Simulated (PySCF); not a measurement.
## Energy and gradient calculation, with input and output: C4H5N

- system: C4H5N (trans-Crotononitrile)
- method: PBE0/def2-SVP, RKS (PySCF 2.14.0)

The geometry comes from this level: GFN2-xTB. Figures and captions count atoms from 1; the log counts them from 0 in places.

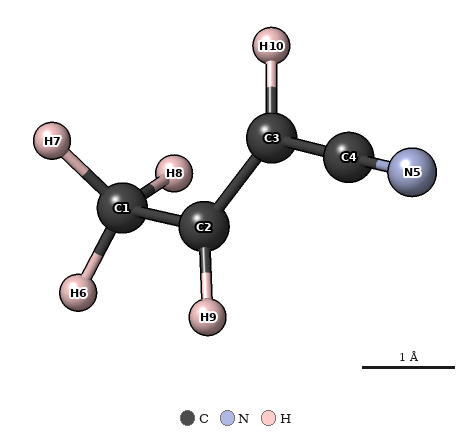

Figure 1. The input geometry (ball-and-stick view, seen at a tilt; atoms are numbered from 1 in the order of the input). Bond lengths as drawn: C–C 1.33 to 1.49 Å, C–H 1.08 to 1.09 Å and C–N 1.15 Å.

## Input (calc.py)
```python
# trans-Crotononitrile
import pyscf.grad
from pyscf import gto, dft

mol = gto.Mole()
mol.atom = '''
C   -0.661850  -1.297590   0.500110
C   -0.331510   0.137340   0.264550
C    0.665420   0.543400  -0.522290
C    0.965250   1.902550  -0.727510
N    1.221480   3.007600  -0.899110
H   -1.488180  -1.400010   1.197130
H   -0.934790  -1.783880  -0.436260
H    0.202120  -1.827090   0.901380
H   -0.943170   0.875400   0.765860
H    1.305230  -0.157720  -1.043860
'''
mol.basis = 'def2-svp'
mol.max_memory = 1860
mol.charge = 0
mol.verbose = 3
mol.build()

calc0 = dft.RKS(mol, xc='pbe0')
calc0.grids.level = 5
calc0.conv_tol = 1e-10
calc0.kernel()
if not calc0.converged:
    calc0 = calc0.newton().run(calc0.mo_coeff, calc0.mo_occ)

e_tot = calc0.e_tot
print('E(%s) = %.9f' % ('PBE0', e_tot))
grad = calc0.Gradients().kernel()
calc0.analyze()
```

Machine: 1 thread of Intel Xeon @ 2.50GHz (Skylake/Cascade Lake), 189 GiB of memory available, shared host.

Launched with:
```bash
OMP_NUM_THREADS=1 python calc.py
```

## Log
```
converged SCF energy = -209.735696201364
E(PBE0) = -209.735696201
--------------- RKS gradients ---------------
         x                y                z
0 C    -0.0016682317    -0.0071521070     0.0009945156
1 C     0.0025587621     0.0112823864    -0.0017664086
2 C    -0.0005948883     0.0014573180     0.0001734673
3 C     0.0041529293     0.0154930290    -0.0027986367
4 N    -0.0076721240    -0.0324544258     0.0053270997
5 H     0.0058545275     0.0024856642    -0.0049676994
6 H     0.0027426145     0.0046785366     0.0060737769
7 H    -0.0052253920     0.0049523887    -0.0032564299
8 H     0.0042165507    -0.0082820289    -0.0034356487
9 H    -0.0043639949     0.0075389545     0.0036566044
----------------------------------------------
**** MO energy ****
MO #1   energy= -14.3833895589507  occ= 2
MO #2   energy= -10.2792198658751  occ= 2
MO #3   energy= -10.2760168114102  occ= 2
MO #4   energy= -10.2673114524598  occ= 2
MO #5   energy= -10.2541652411338  occ= 2
MO #6   energy= -0.924772027580724 occ= 2
MO #7   energy= -0.851071503592089 occ= 2
MO #8   energy= -0.755441293230744 occ= 2
MO #9   energy= -0.630642837131533 occ= 2
MO #10  energy= -0.558228965592707 occ= 2
MO #11  energy= -0.488087984849672 occ= 2
MO #12  energy= -0.457169371380963 occ= 2
MO #13  energy= -0.431292787019065 occ= 2
MO #14  energy= -0.400879660326012 occ= 2
MO #15  energy= -0.389820286278302 occ= 2
MO #16  energy= -0.368542097768065 occ= 2
MO #17  energy= -0.347785323776574 occ= 2
MO #18  energy= -0.288159998781006 occ= 2
MO #19  energy= -0.0483178971061164 occ= 0
MO #20  energy= 0.0422424618965929 occ= 0
MO #21  energy= 0.0704940929054132 occ= 0
MO #22  energy= 0.0849790612978158 occ= 0
MO #23  energy= 0.113829083362365  occ= 0
MO #24  energy= 0.117411542874003  occ= 0
MO #25  energy= 0.150238317514698  occ= 0
MO #26  energy= 0.158186120497695  occ= 0
MO #27  energy= 0.205238879597519  occ= 0
MO #28  energy= 0.249177451661888  occ= 0
MO #29  energy= 0.270269744648402  occ= 0
MO #30  energy= 0.320433135537309  occ= 0
MO #31  energy= 0.398546682434162  occ= 0
MO #32  energy= 0.436826404471656  occ= 0
MO #33  energy= 0.456493365531117  occ= 0
MO #34  energy= 0.486881091577779  occ= 0
MO #35  energy= 0.51622839212961   occ= 0
MO #36  energy= 0.570222441206726  occ= 0
MO #37  energy= 0.589507108954591  occ= 0
MO #38  energy= 0.600321760743361  occ= 0
MO #39  energy= 0.626675342519247  occ= 0
MO #40  energy= 0.634724616645865  occ= 0
MO #41  energy= 0.649812947419086  occ= 0
MO #42  energy= 0.673308694180762  occ= 0
MO #43  energy= 0.676945764158616  occ= 0
MO #44  energy= 0.677994105061866  occ= 0
MO #45  energy= 0.685517935446675  occ= 0
MO #46  energy= 0.696031300819051  occ= 0
MO #47  energy= 0.711812373033006  occ= 0
MO #48  energy= 0.788697837464248  occ= 0
MO #49  energy= 0.83323961218013   occ= 0
MO #50  energy= 0.88933681799814   occ= 0
MO #51  energy= 0.938297270982411  occ= 0
MO #52  energy= 0.995442129138006  occ= 0
MO #53  energy= 1.06745926002724   occ= 0
MO #54  energy= 1.11113351067764   occ= 0
MO #55  energy= 1.11762324490699   occ= 0
MO #56  energy= 1.14888465237535   occ= 0
MO #57  energy= 1.22672103734862   occ= 0
MO #58  energy= 1.33942311066223   occ= 0
MO #59  energy= 1.41592279608224   occ= 0
MO #60  energy= 1.51665420585234   occ= 0
MO #61  energy= 1.52580933479477   occ= 0
MO #62  energy= 1.589615552518     occ= 0
MO #63  energy= 1.61332313032753   occ= 0
MO #64  energy= 1.68089370683758   occ= 0
MO #65  energy= 1.70531588002384   occ= 0
MO #66  energy= 1.74802363948637   occ= 0
MO #67  energy= 1.76972549658296   occ= 0
MO #68  energy= 1.782617873374     occ= 0
MO #69  energy= 1.79761781352487   occ= 0
MO #70  energy= 1.80051238320237   occ= 0
MO #71  energy= 1.93623826570517   occ= 0
MO #72  energy= 1.95185111110779   occ= 0
MO #73  energy= 1.96933446050974   occ= 0
MO #74  energy= 1.97486234801207   occ= 0
MO #75  energy= 2.05473049431423   occ= 0
MO #76  energy= 2.1605679271198    occ= 0
MO #77  energy= 2.228351499281     occ= 0
MO #78  energy= 2.23192353889292   occ= 0
MO #79  energy= 2.28554359656742   occ= 0
MO #80  energy= 2.29287089585072   occ= 0
MO #81  energy= 2.35209264556842   occ= 0
MO #82  energy= 2.44061083045224   occ= 0
MO #83  energy= 2.45829523219754   occ= 0
MO #84  energy= 2.5111996248304    occ= 0
MO #85  energy= 2.56233992177867   occ= 0
MO #86  energy= 2.71616105786207   occ= 0
MO #87  energy= 2.80570598592212   occ= 0
MO #88  energy= 2.86773273121362   occ= 0
MO #89  energy= 2.91788940119029   occ= 0
MO #90  energy= 2.9406728267497    occ= 0
MO #91  energy= 2.97752341232479   occ= 0
MO #92  energy= 3.05220284686898   occ= 0
MO #93  energy= 3.18169125277703   occ= 0
MO #94  energy= 3.3398288791461    occ= 0
MO #95  energy= 3.59056746322792   occ= 0
 ** Mulliken atomic charges  **
charge of    0C =     -0.31199
charge of    1C =     -0.02896
charge of    2C =     -0.15700
charge of    3C =      0.10052
charge of    4N =     -0.21671
charge of    5H =      0.11600
charge of    6H =      0.12460
charge of    7H =      0.12376
charge of    8H =      0.12009
charge of    9H =      0.12970
Dipole moment(X, Y, Z, Debye): -1.45130, -4.22288,  1.04383
```

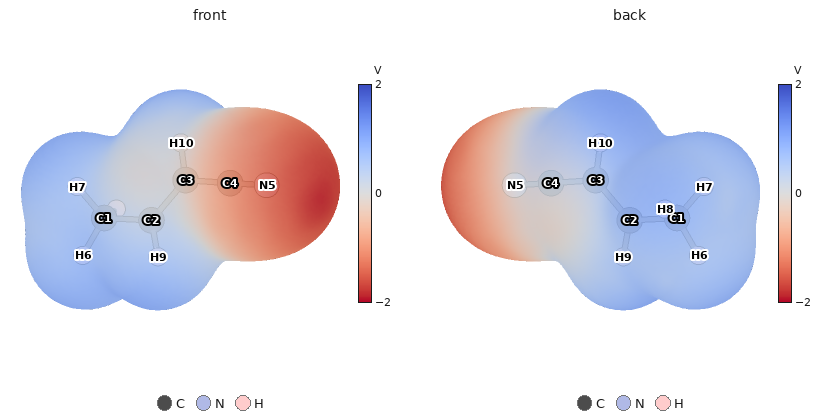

Figure 2. The electrostatic potential painted on the density surface at 0.001 e/bohr³, seen at a tilt and from behind; red is negative and blue positive. Its dipole moment is 4.59 D.

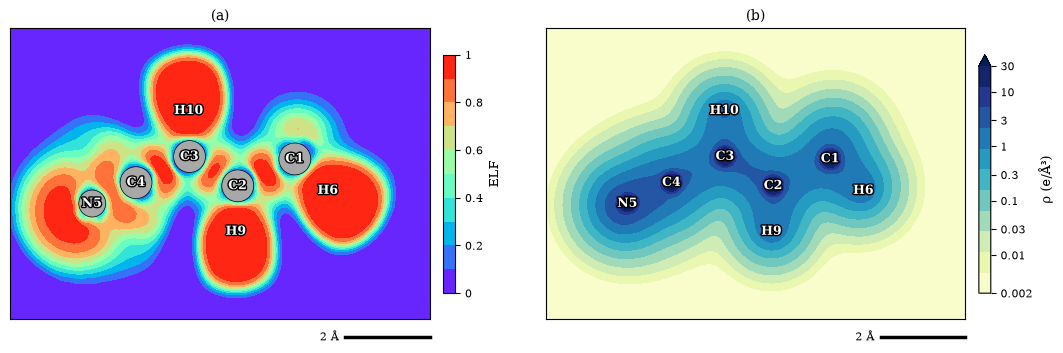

Figure 3. (a) ELF; (b) total electron density on the plane of atoms C2, C3 and H10. Grey discs, where drawn, cover atomic cores. The section cuts through C, N and H sites. C–N (1.15 Å): ρ is about 3.6 e/Å³ halfway; the ELF peaks at about 0.85 between the atoms; a multiple bond by its length, whose ELF region spreads away from the axis. C–C (1.33 Å): ρ at the midpoint is about 2.3 e/Å³; the ELF peaks at about 0.95 between the atoms; a double or triple bond. C–H (1.08 Å): ρ at the midpoint is about 2 e/Å³; the ELF climbs to about 1 towards the hydrogen, as it does in any bond to H; a covalent bond by its length.

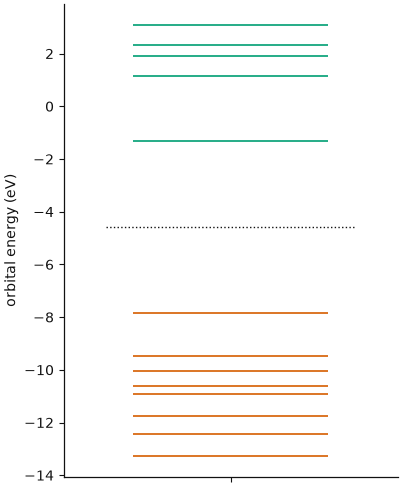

Figure 4. Orbital energies near the frontier; the dotted line parts filled from empty levels, and levels within 0.02 eV of each other stand side by side. Highest filled −7.84 eV, lowest empty −1.31 eV, 6.53 eV apart.

## Key numbers

| quantity | value |
| --- | --- |
| outcome | converged |
| total energy | −209.735696 hartree |
| basis functions | 95 |
| largest force | 1.737 eV/Å |
| HOMO | −7.84 eV |
| LUMO | −1.31 eV |
| dipole moment | 4.59 D |
| wall time | 92 s |
| peak memory | 0.96 GiB |
